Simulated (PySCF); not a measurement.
**C3H8BSi (SMILES [BH]C1C[SiH2]C1) (doublet): density, localisation and related maps**

```xyz
13

B     1.9901    0.6627   -0.7908
C     0.8662    0.1351    0.1138
C    -0.0233   -1.0210   -0.4630
Si   -1.5830   -0.2585    0.3242
C    -0.2684    1.1002    0.5800
H     2.6242    0.0880   -1.5797
H     1.3624   -0.2483    1.0157
H    -0.0299   -1.0171   -1.5521
H     0.2950   -2.0123   -0.1470
H    -2.7103    0.0437   -0.5575
H    -2.0374   -0.9229    1.5480
H    -0.3701    1.9524   -0.0910
H    -0.1199    1.4984    1.5816
```

Geometry: GFN2-xTB.

Level of theory: UKS B3LYP, pcH-1 on B C H Si, non-relativistic, mean-field spin-orbit, GIAO (PySCF 2.14.0, density-fitted response routines).

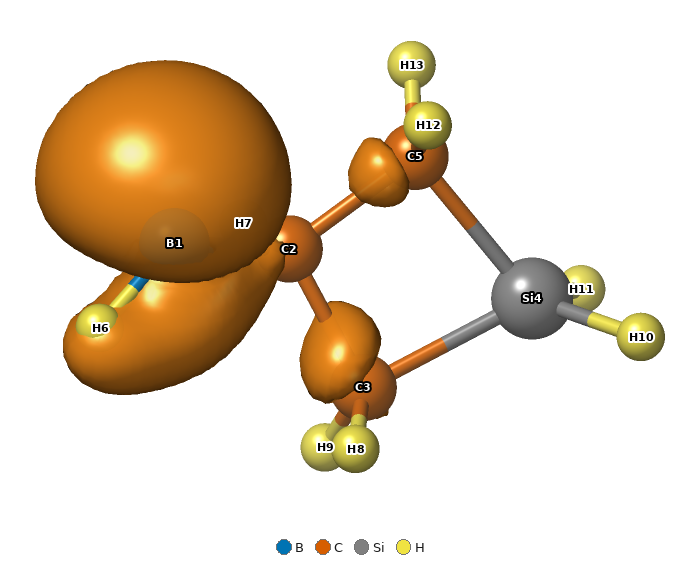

Figure 1. Isosurface of the spin density at +0.02 e/Å³ (orange), seen at a tilt.

Question: Describe the spin distribution.

Answer: The unpaired spin (1 electron) lies mostly on B1 (about 0.8), in electrons by Hirshfeld's partition.

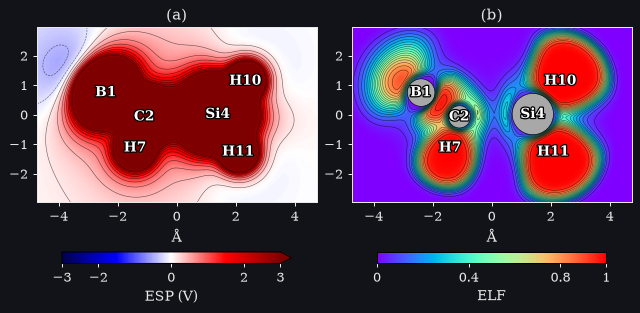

Figure 2. (a) electrostatic potential; (b) ELF on the plane of atoms B1, C2 and H7. Grey discs cover the atomic cores in the ELF map.

Question: Describe what can be read from this map.

Answer: The section cuts through B, C, Si and H sites.
C–B (1.54 Å): the ELF peaks at about 0.95 between the atoms, as expected for a shared electron pair.
C–H (1.10 Å): the ELF climbs to about 1 towards the hydrogen, as it does in any bond to H (a covalent bond by its length).
Si–H (1.46 Å): the ELF climbs to about 1 towards the hydrogen.
In this plane, outside the dense part of the molecule, the potential is most negative (−0.5 V) near H6, which lies off the plane.

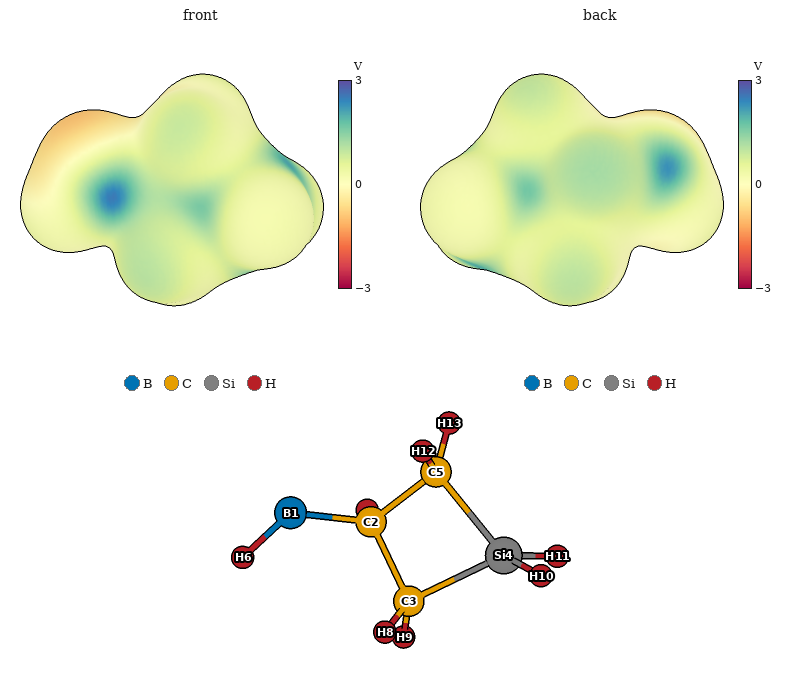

Figure 3. The molecular electrostatic potential painted on the density surface at 0.004 e/bohr³, seen from the front and from behind; the colour scale runs from red (negative) to blue (positive). The bare structure is drawn below in the same view.

Question: Where is the surface potential most negative and most positive?

Answer: The most negative region (about −0.9 V) lies over H6, the most positive (about +2.3 V) over B1.

Time and hardware: the PySCF run behind this (13 atoms in its input) needed 29 s of wall time on one thread of Arm Neoverse V2, with a peak memory of 0.83 GiB. The host was shared with other jobs.
